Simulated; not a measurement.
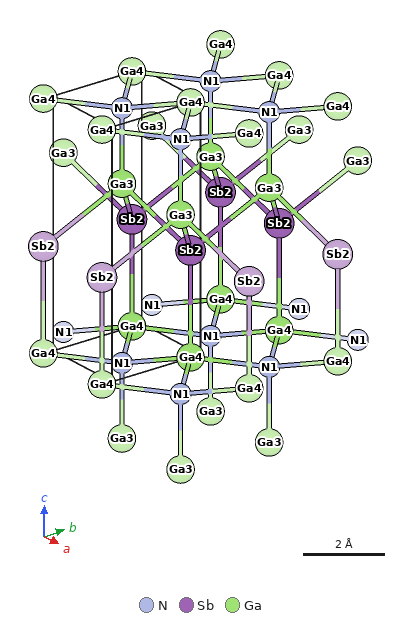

**Figure 1.** The structure (ball-and-stick view of the cell of the calculation, repeated 2 × 2 × 1, seen slightly off an axis; neighbours outside the cell are drawn fainter; atoms are numbered from 1 in the order of the input). An atom can appear more than once, as a periodic image. Near neighbours in the periodic cell (some may lie outside the picture): N has 4 Ga at 1.93 to 2.18 Å; Sb has 4 Ga at 2.55 to 2.73 Å; Ga has 1 N at 1.93 Å and 3 Sb at 2.55 Å; Ga has 3 N at 2.18 Å and 1 Sb at 2.73 Å.

## Single-point calculation of Ga₂SbN

System: Ga₂SbN (4 atoms in the cell).
Method: DFT, PBE, plane waves, PAW, no spin polarisation.

The structure was built on a prototype by a generator; it need not be a known phase. Some settings of this run were made unusual or wrong on purpose. The geometry comes from this level: r2SCAN. Figures and captions count atoms from 1; the log counts them from 0 in places.

The input
```yaml
crystal:
  lattice:
    - [3.6907761381, 0.0, 0.0]
    - [-1.845388069, 3.1963058953, 0.0]
    - [0.0, 0.0, 6.5164633227]
  atoms:
    - { symbol: "N", position: [0.6666666667, 0.3333333333, -0.002295081] }
    - { symbol: Sb, position: [0.3333333333, 0.6666666667, 0.4852780939] }
    - { symbol: Ga, position: [0.6666666667, 0.3333333333, 0.7012747746] }
    - { symbol: Ga, position: [0.3333333333, 0.6666666667, 0.0657422125] }
kpoints:
  mp_grid: { grid: [1, 1, 1] }
hamiltonian:
  xc: pbe
scf:
  occupations: { method: fermi_dirac, width: 0.02 }
output:
  optics:
    e_range: [0, 30]
    de: 0.1
    sigma: 0.15
    scissors: 0
    scheme: fermi_dirac
    drude_damping: 0.05
    bands: scf
```

Launched with:
```bash
dft run input.yaml --threads 4 --pin off --max-ram 3686MiB --backend cpu --events-out ev --progress --plain --runs-dir out
```

Log
```
Engine: dft, aarch64-unknown-linux-gnu
Pseudopotentials: kind: paw
Pseudopotential: N, paw, valence charge 5, recommended cutoff 420 eV (normal), N.paw
Pseudopotential: Sb, paw, valence charge 15, recommended cutoff 420 eV (normal), Sb.paw
Pseudopotential: Ga, paw, valence charge 13, recommended cutoff 420 eV (normal), Ga.paw
Functional definition: PBE
  parameter kappa = 0.804
  parameter beta = 0.06672455060314922
  exchange = pbe_x(kappa = kappa, mu = beta*pi^2/3)
  correlation = pbe_c(beta = beta)
Crystal: 4 atoms, lattice volume = 76.874 Å³
Basis set: ecut = 420 eV, 1533 PW (Γ)
Bands: 28, of which v1, the nominal top of the filled ones, is band 23 counted from 1 (22 counted from 0)
Symmetry: 6 space group operations
Space group: P3m1 (ITA 156), of the structure as read, at distance tolerance 4.3e-5 Å
k-points: 1
Non-local potential: N, projectors of the file, l = 0: 2, l = 1: 2, l = 2: 1
Non-local potential: Sb, projectors of the file, l = 0: 2, l = 1: 2, l = 2: 2, l = 3: 2
Non-local potential: Ga, projectors of the file, l = 0: 2, l = 1: 2, l = 2: 3, l = 3: 1
PAW form: soft (Blöchl's): semilocal exchange-correlation on the pseudo side does not see the compensation charge
PAW one-centre angular grid: N, 110 points (default); XC on 64 Gauss nodes
PAW one-centre angular grid: Sb, 590 points (default); XC on 64 Gauss nodes
PAW one-centre angular grid: Ga, 590 points (default); XC on 64 Gauss nodes
Initial density: superposition of atomic densities (neutral atoms: chi_scale 0, normalization atom), corrected by the library's trained network
Initial wavefunctions: pseudopotential atomic-orbital guess
Functional: x = pbe(κ = 0.804, μ = 0.2195149727645171), c = pbe(β = 0.06672455060314922)
SCF iter   1: F=—  HF=-14422.312666 eV  |F-HF|=—  |Δ(HF+E_count)|=         —  Δρ=9.31e-2  dr2=1.80e1  ethr=1.77e-3  ⟨swp⟩=6.0  Hψ=134  notcnv=0
preconditioner: auto → LDOS  [metal: Δε(μ)=0.000 eV  Ē_g=14.841 eV  σ=0.020 eV  W_gap=0.00  n_scr=22 (ndim 8)  ℏωp=25.4 eV  f_vac=0.021  D(μ)=50.00/eV (n_scr^D=1642)  β→1.0]
SCF iter   2: F=—  HF=-14420.868970 eV  |F-HF|=—  |Δ(HF+E_count)|=    1.44e0  Δρ=8.41e-2  dr2=1.25e1  ethr=1.77e-3  ⟨swp⟩=3.0  Hψ=62  notcnv=0
SCF iter   3: F=—  HF=-14420.548415 eV  |F-HF|=—  |Δ(HF+E_count)|=   3.21e-1  Δρ=6.94e-2  dr2=9.80e0  ethr=1.77e-3  ⟨swp⟩=3.0  Hψ=67  notcnv=0
SCF iter   4: F=—  HF=-14419.511694 eV  |F-HF|=—  |Δ(HF+E_count)|=    1.04e0  Δρ=5.28e-2  dr2=5.83e0  ethr=1.77e-3  ⟨swp⟩=3.0  Hψ=54  notcnv=0
SCF iter   5: F=—  HF=-14418.901835 eV  |F-HF|=—  |Δ(HF+E_count)|=   6.10e-1  Δρ=2.49e-2  dr2=8.46e-1  ethr=1.77e-3  ⟨swp⟩=3.0  Hψ=62  notcnv=0
SCF iter   6: F=—  HF=-14418.917909 eV  |F-HF|=—  |Δ(HF+E_count)|=   1.61e-2  Δρ=1.25e-2  dr2=4.32e-1  ethr=1.77e-3  ⟨swp⟩=2.0  Hψ=53  notcnv=0
SCF iter   7: F=—  HF=-14418.920724 eV  |F-HF|=—  |Δ(HF+E_count)|=   2.82e-3  Δρ=7.59e-3  dr2=1.42e-1  ethr=9.39e-4  ⟨swp⟩=2.0  Hψ=32  notcnv=0
SCF iter   8: F=—  HF=-14418.915958 eV  |F-HF|=—  |Δ(HF+E_count)|=   4.77e-3  Δρ=5.61e-3  dr2=2.40e-2  ethr=3.08e-4  ⟨swp⟩=2.0  Hψ=34  notcnv=0
SCF iter   9: F=—  HF=-14418.914918 eV  |F-HF|=—  |Δ(HF+E_count)|=   1.04e-3  Δρ=3.56e-3  dr2=1.78e-2  ethr=5.22e-5  ⟨swp⟩=2.0  Hψ=35  notcnv=0
SCF iter  10: F=—  HF=-14418.913107 eV  |F-HF|=—  |Δ(HF+E_count)|=   1.81e-3  Δρ=2.81e-3  dr2=6.37e-3  ethr=3.88e-5  ⟨swp⟩=2.0  Hψ=38  notcnv=0
SCF iter  11: F=—  HF=-14418.913053 eV  |F-HF|=—  |Δ(HF+E_count)|=   5.41e-5  Δρ=1.08e-3  dr2=3.64e-3  ethr=1.39e-5  ⟨swp⟩=2.0  Hψ=38  notcnv=0
SCF iter  12: F=—  HF=-14418.912944 eV  |F-HF|=—  |Δ(HF+E_count)|=   1.09e-4  Δρ=3.77e-4  dr2=1.47e-4  ethr=7.90e-6  ⟨swp⟩=1.0  Hψ=28  notcnv=0
SCF iter  13: F=—  HF=-14418.912936 eV  |F-HF|=—  |Δ(HF+E_count)|=   8.26e-6  Δρ=2.06e-4  dr2=4.09e-5  ethr=3.19e-7  ⟨swp⟩=2.0  Hψ=53  notcnv=0
SCF iter  14: F=—  HF=-14418.912931 eV  |F-HF|=—  |Δ(HF+E_count)|=   4.47e-6  Δρ=1.26e-4  dr2=2.26e-5  ethr=8.90e-8  ⟨swp⟩=2.0  Hψ=45  notcnv=0
SCF iter  15: F=—  HF=-14418.912935 eV  |F-HF|=—  |Δ(HF+E_count)|=   3.22e-6  Δρ=1.24e-4  dr2=1.90e-5  ethr=4.92e-8  ⟨swp⟩=2.0  Hψ=42  notcnv=0
SCF iter  16: F=—  HF=-14418.912984 eV  |F-HF|=—  |Δ(HF+E_count)|=   4.93e-5  Δρ=1.10e-4  dr2=1.53e-5  ethr=4.13e-8  ⟨swp⟩=1.0  Hψ=28  notcnv=0
SCF iter  17: F=—  HF=-14418.912976 eV  |F-HF|=—  |Δ(HF+E_count)|=   7.93e-6  Δρ=9.90e-5  dr2=1.23e-5  ethr=3.32e-8  ⟨swp⟩=1.0  Hψ=28  notcnv=0
SCF iter  18: F=—  HF=-14418.912993 eV  |F-HF|=—  |Δ(HF+E_count)|=   1.75e-5  Δρ=6.88e-5  dr2=5.71e-6  ethr=2.68e-8  ⟨swp⟩=1.0  Hψ=28  notcnv=0
SCF iter  19: F=—  HF=-14418.912983 eV  |F-HF|=—  |Δ(HF+E_count)|=   1.01e-5  Δρ=2.63e-5  dr2=7.36e-7  ethr=1.24e-8  ⟨swp⟩=3.0  Hψ=45  notcnv=0
SCF iter  20: F=—  HF=-14418.912989 eV  |F-HF|=—  |Δ(HF+E_count)|=   5.67e-6  Δρ=8.86e-6  dr2=8.71e-8  ethr=1.60e-9  ⟨swp⟩=2.0  Hψ=42  notcnv=0
SCF iter  21: F=—  HF=-14418.912989 eV  |F-HF|=—  |Δ(HF+E_count)|=  4.20e-10  Δρ=4.30e-6  dr2=2.99e-8  ethr=1.89e-10  ⟨swp⟩=2.0  Hψ=46  notcnv=0
SCF iter  22: F=—  HF=-14418.912989 eV  |F-HF|=—  |Δ(HF+E_count)|=  8.20e-10  Δρ=2.15e-6  dr2=1.26e-8  ethr=6.50e-11  ⟨swp⟩=2.0  Hψ=42  notcnv=0
SCF iter  23: F=—  HF=-14418.912989 eV  |F-HF|=—  |Δ(HF+E_count)|=  9.46e-10  Δρ=1.66e-6  dr2=6.19e-9  ethr=2.75e-11  ⟨swp⟩=2.0  Hψ=29  notcnv=0
SCF iter  24: F=—  HF=-14418.912989 eV  |F-HF|=—  |Δ(HF+E_count)|=  6.08e-10  Δρ=7.78e-7  dr2=8.21e-10  ethr=1.35e-11  ⟨swp⟩=1.0  Hψ=28  notcnv=0
SCF iter  25: F=—  HF=-14418.912989 eV  |F-HF|=—  |Δ(HF+E_count)|=  3.42e-10  Δρ=3.30e-7  dr2=1.57e-10  ethr=1.79e-12  ⟨swp⟩=2.0  Hψ=35  notcnv=0
SCF iter  26: F=-14418.912989 eV  HF=-14418.912989 eV  |F-HF|=1.27e-11  |Δ(HF+E_count)|=  3.64e-12  Δρ=9.56e-8  dr2=8.72e-12  ethr=1.00e-12  ⟨swp⟩=2.0  Hψ=82  notcnv=0
SCF 1 converged in 26 iterations: F = -14418.912989 eV  dr2 = 8.72e-12
  greatest PAW one-centre occupation: 0.996 electrons in one spin orbital (limit 2), on the Sb atom at site 1 (counted from 0), in its partial waves of l = 2
```

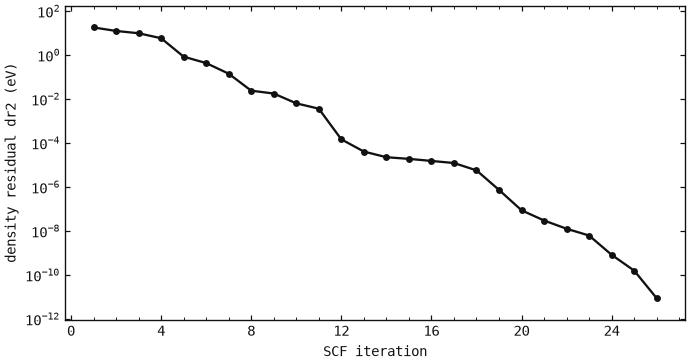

**Figure 2.** Convergence of the self-consistent field: density residual dr2 against the SCF iteration. The residual falls at every step.

```
Optics k sum: 0 of 1 k-points
Optics k sum: 1 of 1 k-points
Optics k sum: 0 of 1 k-points
Optics k sum: 1 of 1 k-points
Optics k sum: 0 of 1 k-points
Optics k sum: 1 of 1 k-points
Optics k sum: 0 of 1 k-points
Optics k sum: 1 of 1 k-points
Optics k sum: 0 of 1 k-points
Optics k sum: 1 of 1 k-points
SCF converged after 26 iterations
Free energy (F): -14418.912989 eV
Harris-Foulkes:  -14418.912989 eV  (|F-HF|=1.27e-11)
Internal energy: -14418.857537 eV  (E = F + TS)
E sigma→0 (E₀):  -14418.885263 eV
Entropy (-TS):   -0.055452 eV (-13.863 meV/atom)
Fermi energy:    10.141493 eV
--- Per-component energies (eV) ---
  E_band       = -230.862928
  E_kinetic    = 586.914715
  E_local      = -5809.338597  (includes V_loc(G=0)·N_el)
  E_nonlocal   = 1267.282051
  E_hartree    = 2680.506688
  E_xc         = -337.991727
  E_vxc        = -290.313130  (∫ρ·V_xc dr)
  E_paw        = -8686.162146  (= ΣΔE_a)
  E_vpaw       = -1346.421309  (= ΣTr[D̂ρ^β])
  E_aug_tail   = -0.000176  (compensation charges beyond the density's cutoff)
  E_ewald      = -4120.068346
  E_smearing   = -0.055452  (= −TS)
  E_closure    = -0.000000  (closes the sum)
  Σ components = -14418.912989   (vs F -14418.912989, Δ=0.00e0)
--- Band table (eV) ---
  k-point 0: bands = ["-20.2107", "-20.1762", "-20.1762", "-20.1580", "-20.1580", "-6.6934", "-6.6579", "-6.6579", "-6.5404", "-6.5404", "-4.5883", "-4.3556", "-4.3556", "-4.3212", "-4.3096", "-4.3096", "-2.4833", "2.3251", "8.4128", "8.7789", "8.7789", "8.8235", "10.1415", "10.1415", "12.4797", "13.4861", "13.4861", "14.5156"]
```

What the run reported

| quantity | value |
| --- | --- |
| outcome | converged |
| space group (tolerance 0.01 Å) | P3m1 (156) |
| electrons treated | 46 |
| free energy | −14418.9130 eV |
| Fermi energy | 10.141 eV |
| band gap | none (metallic) |
| hardware | 4 threads of Arm Neoverse V2, 24 GiB of memory available, shared host |
| wall time | 5 s (CPU time 15 s) |
| peak memory | 0.5 GiB |

Some settings of this run were drawn to be unusual or wrong. It converged; results that depend on the unusual settings are not reference values. The program warns: the optical spectrum is taken on partly filled bands.
